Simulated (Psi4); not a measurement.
# MN15/def2-QZVPD (core potential, sweep point 6) run of AgF (SMILES [F][Ag])

Aim: the vertical electron affinity of AgF at MN15/def2-QZVPD (core potential, sweep point 6), from 2 runs. 

The calculation is run with Psi4 1.11.

**1. The system as given**

AgF: 2 atoms, total charge 0, spin state singlet. SMILES: `[F][Ag]`. The coordinates come from a PBE0-D4/def2-TZVP relaxation.

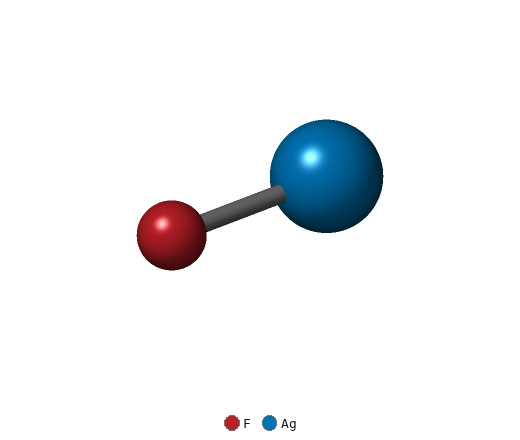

Viewed from a chosen angle; fluorine red, silver blue.

**2. A single-point energy at MN15/def2-QZVPD (core potential, sweep point 6)**

File calc.inp:

```
memory 1600 mb

molecule {
  F      1.62516447    -0.63173544     0.80426744
  Ag    -1.56941755     0.51797393    -0.79651956
  units bohr
  symmetry c1
}

set {
  basis def2-QZVPD
  reference rks
  puream true
  scf_type pk
  dft_radial_points 99
  dft_spherical_points 590
}

e = energy('mn15')
```

Run with:

```console
$ psi4 -n 1 calc.inp calc.out
```

calc.out:

```text
Psi4 1.11 release

   => Loading Basis Set <=

    Name: DEF2-QZVPD
    Role: ORBITAL
    Keyword: BASIS

    !!!  WARNING: ECP capability is in beta. Please check occupations closely.  !!!

         ---------------------------------------------------------
                                   SCF
                              RKS Reference
                        1 Threads,   1525 MiB Core
         ---------------------------------------------------------

  ==> Geometry <==

    Molecular point group: c1
    Full point group: C_inf_v

    Geometry (in Bohr), charge = 0, multiplicity = 1:

       Center              X                  Y                   Z               Mass
    ------------   -----------------  -----------------  -----------------  -----------------
         F           -0.000000000000     0.000000000000     3.187216418413    18.998403162730
         AG           0.000000000000    -0.000000000000    -0.566409153929   106.905091600000

  Running in c1 symmetry.

  Rotational constants: A = ************  B =      0.26486  C =      0.26486 [cm^-1]
  Rotational constants: A = ************  B =   7940.27111  C =   7940.27111 [MHz]
  Nuclear repulsion =   45.555955623270691

  Charge       = 0
  Multiplicity = 1
  Electrons    = 28
  Nalpha       = 14
  Nbeta        = 14

  ==> Algorithm <==

  SCF Algorithm Type is PK.
  DIIS enabled.
  MOM disabled.
  Fractional occupation disabled.
  Guess Type is SAD.
  Energy threshold   = 1.00e-06
  Density threshold  = 1.00e-06
  Integral threshold = 1.00e-12

  ==> Primary Basis <==

  Basis Set: DEF2-QZVPD
    Blend: DEF2-QZVPD
    Number of shells: 40
    Number of basis functions: 138
    Number of Cartesian functions: 173
    Spherical Harmonics?: true
    Max angular momentum: 4

  Core potential: DEF2-QZVPD
    Number of shells: 4
    Number of ECP primitives: 14
    Number of ECP core electrons: 28
    Max angular momentum: 3

  ==> DFT Potential <==

   => LibXC <=

    Version 7.1.2

   => Composite Functional: MN15 <=

   MN15 Hybrid Meta-GGA Exchange-Correlation Functional

    Deriv               =              1
    GGA                 =           TRUE
    Meta                =           TRUE

    Exchange Hybrid     =           TRUE
    MP2 Hybrid          =          FALSE

   => Exchange Functionals <=

    1.0000   XC_HYB_MGGA_X_MN15

   => Exact (HF) Exchange <=

    0.4400               HF

   => Correlation Functionals <=

    1.0000   XC_MGGA_C_MN15

   => LibXC Density Thresholds  <==

    XC_MGGA_C_MN15:  1.00E-15
    XC_HYB_MGGA_X_MN15:  1.00E-15

   => Molecular Quadrature <=

    Radial Scheme          =       TREUTLER
    Pruning Scheme         =           NONE
    Nuclear Scheme         =       TREUTLER

    Blocking Scheme        =         OCTREE
    BS radius alpha        =              1
    Pruning alpha          =              1
    Radial Points          =             99
    Spherical Points       =            590
    Total Points           =         113064
    Total Blocks           =            957
    Max Points             =            256
    Max Functions          =            138
    Weights Tolerance      =       1.00E-15

  ==> Integral Setup <==

  Using in-core PK algorithm.
   Calculation information:
      Number of atoms:                   2
      Number of AO shells:              40
      Number of primitives:             61
      Number of atomic orbitals:       173
      Number of basis functions:       138

      Integral cutoff                 1.00e-12
      Number of threads:                 1

  Performing in-core PK
  Using 91996872 doubles for integral storage.
  We computed 322242 shell quartets total.
  Whereas there are 336610 unique shell quartets.

  ==> DiskJK: Disk-Based J/K Matrices <==

    J tasked:                  Yes
    K tasked:                  Yes
    wK tasked:                  No
    Memory [MiB]:             1029
    Schwarz Cutoff:          1E-12

  Cached 12.5% of DFT collocation blocks in 0.111 [GiB].

  Minimum eigenvalue in the overlap matrix is 1.4333039426E-03.
  Reciprocal condition number of the overlap matrix is 2.7565038330E-04.
    Using symmetric orthogonalization.

  ==> Pre-Iterations <==

  SCF Guess: Superposition of Atomic Densities via on-the-fly atomic UHF (no occupation information).

   -------------------------
    Irrep   Nso     Nmo
   -------------------------
     A        138     138
   -------------------------
    Total     138     138
   -------------------------

  ==> Iterations <==

                        Total Energy        Delta E     RMS |[F,P]|

   @RKS iter SAD:  -245.94847013299790   -2.45948e+02   0.00000e+00
   @RKS iter   1:  -246.35949757037233   -4.11027e-01   5.91929e-03 DIIS/ADIIS
   @RKS iter   2:  -244.16917282990551    2.19032e+00   1.77122e-02 DIIS/ADIIS
   @RKS iter   3:  -246.53030201622656   -2.36113e+00   8.93191e-04 DIIS/ADIIS
   @RKS iter   4:  -246.53310715874781   -2.80514e-03   5.06078e-04 DIIS/ADIIS
   @RKS iter   5:  -246.53420753374471   -1.10037e-03   2.22406e-04 DIIS/ADIIS
   @RKS iter   6:  -246.53451033766368   -3.02804e-04   8.25167e-05 DIIS
   @RKS iter   7:  -246.53456060917415   -5.02715e-05   2.65125e-05 DIIS
   @RKS iter   8:  -246.53456735124075   -6.74207e-06   7.40260e-06 DIIS
   @RKS iter   9:  -246.53456930726847   -1.95603e-06   1.26591e-06 DIIS
   @RKS iter  10:  -246.53456937045269   -6.31842e-08   2.85202e-07 DIIS
  Energy and wave function converged.

  ==> Post-Iterations <==

   Electrons on quadrature grid:
      Ntotal   =   28.0000008509 ; deviation = 8.509e-07

    Orbital Energies [Eh]
    ---------------------

    Doubly Occupied:

       1A    -24.222981     2A     -3.677620     3A     -2.329740
       4A     -2.329740     5A     -2.326329     6A     -1.063661
       7A     -0.445340     8A     -0.423986     9A     -0.423986
      10A     -0.406706    11A     -0.406706    12A     -0.338182
      13A     -0.338182    14A     -0.330305

    Virtual:

      15A     -0.092144    16A      0.025129    17A      0.025129
      18A      0.047224    19A      0.092687    20A      0.099176
      21A      0.099176    22A      0.162678    23A      0.166226
      24A      0.172293    25A      0.172293    26A      0.306777
      27A      0.306777    28A      0.332803    29A      0.375945
      30A      0.375945    31A      0.407435    32A      0.504636
      33A      0.504636    34A      0.511962    35A      0.531614
      36A      0.531614    37A      0.544705    38A      0.590899
      39A      0.590899    40A      0.656191    41A      0.701979
      42A      0.701979    43A      1.024960    44A      1.170335
      45A      1.170335    46A      1.188885    47A      1.188885
      48A      1.200648    49A      1.200648    50A      1.202728
      51A      1.220628    52A      1.220628    53A      1.286044
      54A      1.286044    55A      1.292360    56A      1.400848
      57A      1.789731    58A      1.789740    59A      1.894803
      60A      1.894803    61A      1.941250    62A      1.970557
      63A      1.970557    64A      2.436410    65A      2.751261
      66A      2.886588    67A      2.886588    68A      2.931429
      69A      2.931429    70A      2.945903    71A      2.945903
      72A      3.062379    73A      3.062379    74A      3.151979
      75A      3.552396    76A      3.735989    77A      3.735989
      78A      3.795238    79A      3.795238    80A      4.018949
      81A      4.105165    82A      4.214350    83A      4.214350
      84A      4.225334    85A      4.225349    86A      4.397618
      87A      4.397618    88A      4.531855    89A      5.201866
      90A      5.201866    91A      5.224540    92A      5.224553
      93A      5.302124    94A      5.392062    95A      5.392062
      96A      5.392270    97A      5.392271    98A      5.397278
      99A      5.397279   100A      5.543020   101A      5.543020
     102A      5.885057   103A      6.256616   104A      6.256616
     105A      6.813247   106A      8.073186   107A      8.073186
     108A      8.088924   109A      8.088924   110A      8.197828
     111A      8.197828   112A      8.375528   113A     11.205589
     114A     11.205772   115A     11.209517   116A     11.209517
     117A     11.215866   118A     11.216684   119A     11.216684
     120A     11.234420   121A     11.234422   122A     14.233904
     123A     14.234102   124A     14.241160   125A     14.241160
     126A     14.320033   127A     14.320033   128A     14.434056
     129A     14.579060   130A     15.465085   131A     15.465195
     132A     15.530838   133A     15.530838   134A     15.794130
     135A     35.506554   136A     53.213636   137A    112.981358
     138A    267.136141

    Final Occupation by Irrep:
              A
    DOCC [    14 ]
    NA   [    14 ]
    NB   [    14 ]

  @RKS Final Energy:  -246.53456937045269

   => Energetics <=

    Nuclear Repulsion Energy =             45.5559556232706910
    One-Electron Energy =                -491.9269793025788431
    Two-Electron Energy =                 213.8560356845114256
    DFT Exchange-Correlation Energy =     -14.0195813756559389
    Empirical Dispersion Energy =           0.0000000000000000
    VV10 Nonlocal Energy =                  0.0000000000000000
    Total Energy =                       -246.5345693704526866

Computation Completed

Properties will be evaluated at   0.000000,   0.000000,   0.000000 [a0]

Properties computed using the SCF density matrix

 Multipole Moments:

 ------------------------------------------------------------------------------------
     Multipole            Electronic (a.u.)      Nuclear  (a.u.)        Total (a.u.)
 ------------------------------------------------------------------------------------

 L = 1.  Multiply by 2.5417464519 to convert [e a0] to [Debye]
 Dipole X            :          0.0000001           -0.0000000            0.0000001
 Dipole Y            :         -0.0000002            0.0000000           -0.0000002
 Dipole Z            :        -20.2181035           17.9231738           -2.2949296
 Magnitude           :                                                    2.2949296

 ------------------------------------------------------------------------------------

	total time  =         18 seconds =       0.30 minutes

    Psi4 run time: 0:00:18.20
```

Run time: 20 s. Hardware: 1 thread of Intel Xeon Platinum 8488C (Sapphire Rapids), shared host; peak memory 1 GiB.

(Part 1 of 2 ends here.)
